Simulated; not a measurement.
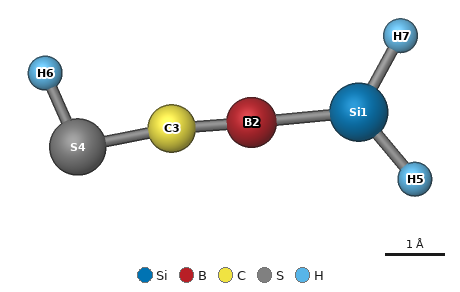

Starting structure of CH₃BSSi. A ball-and-stick model, seen face on.



All numbers below come from an electronic-structure code, RKS PBE0-D4/def2-TZVP.

Input
```yaml
crystal:
  periodic: [false, false, false]
  atoms:
    - {symbol: Si, position_ang: [-0.388128, -0.916265, 0.723270]}
    - {symbol: B, position_ang: [-0.126171, 0.469640, -0.470104]}
    - {symbol: C, position_ang: [0.079893, 1.480761, -1.374317]}
    - {symbol: S, position_ang: [0.246884, 2.809422, -2.322635]}
    - {symbol: H, position_ang: [-0.996704, -0.753576, 2.083819]}
    - {symbol: H, position_ang: [0.827193, 2.287493, -3.469798]}
    - {symbol: H, position_ang: [-0.019768, -2.343631, 0.448720]}
basis:
  gaussian: {orbitals: def2-TZVP}
hamiltonian: {xc: pbe0, dispersion: d4}
relax: {f_tol: 0.005, max_steps: 200}
```

Run as
```bash
dft run in.yaml --threads 2 --pin off --events-out ev --progress --plain --max-ram 4352MiB
```

### Predict the outcome.

After 5 geometry steps the energy has fallen by 3.90 kJ/mol. Largest force component: 0.79 eV/Å at the start, 0.0043 eV/Å at the end. The largest move after the best rigid fit is that of H6, 0.055 Å. Largest moves by element: H 0.055 Å, S 0.038 Å, Si 0.023 Å, C 0.020 Å, B 0.009 Å. Some distances before and after: S4–H6 1.387 → 1.360 Å, B2–C3 1.372 → 1.351 Å, C3–S4 1.641 → 1.621 Å, Si1–H5 1.499 → 1.480 Å. The run took 13 s on 2 threads of Intel Xeon 6975P-C (shared host).

Final geometry:

```xyz
7

Si   -0.3844   -0.9008    0.7067
B    -0.1229    0.4682   -0.4779
C     0.0812    1.4612   -1.3715
S     0.2428    2.7802   -2.2994
H    -0.9852   -0.7306    2.0485
H     0.8113    2.2649   -3.4223
H    -0.0196   -2.3093    0.4350
```

After the run, drawn alike:

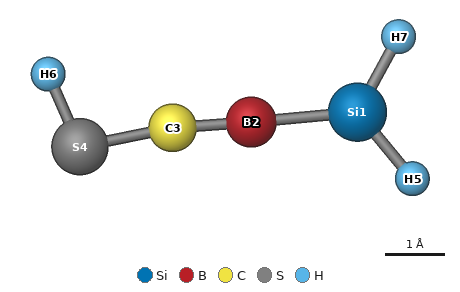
